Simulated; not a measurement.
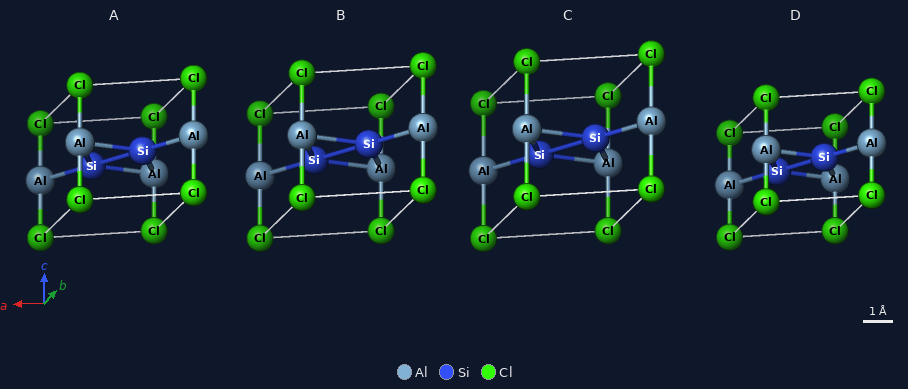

4 geometries from one relaxation of solid AlSi2Cl (a generated structure, set up in P6/mmm) (coarse preliminary run), in shuffled order. The picture is a ball-and-stick view of the cell of the calculation, seen from a free direction.

All numbers below come from DFT PBE, scalar-relativistic, plane waves, PAW. (plane-wave cutoff 420 eV; k-point mesh 6 × 6 × 4; occupations gaussian; smearing width 0.1 eV; no spin polarisation; cell and atoms relaxed; force threshold 0.04 eV/Å; at most 70 steps)

Question: Order the frames from highest to lowest energy.

Answer: D, A, B, C. They are steps 0, 2, 4, 10, at +1820 meV per atom, +539 meV per atom, +90.1 meV per atom relative to the last. The atoms keep their places relative to the cell (all moves are under 0.005 Å). The volume changes by +80.7 %, with a = b 3.803 → 4.489 Å (+18.0 %), c 3.943 → 5.115 Å (+29.7 %). Near-neighbour distances that change, for instance: Cl–Si 2.951 → 3.641 Å, Al–Cl 1.971 → 2.557 Å, Al–Si 2.196 → 2.592 Å, Si–Si 2.196 → 2.592 Å. The space group stays P6/mmm (No. 191). The energy falls by 1820 meV per atom in 8 accepted moves (10 points after the start). All forces vanish by symmetry, so only the cell relaxes. Pressure: 96.72 GPa at the start and 0.05 GPa at the end. At 2 points the geometry stayed and the basis and grid were re-selected for the new cell (energy shift of 27.3 meV per atom at most each time). Cost: 17 s on 1 thread of Arm Neoverse V2, with other jobs on the host, peak memory 0.34 GiB.

Limits of the set-up: the k-point mesh may be coarse for a cell with partly filled bands.
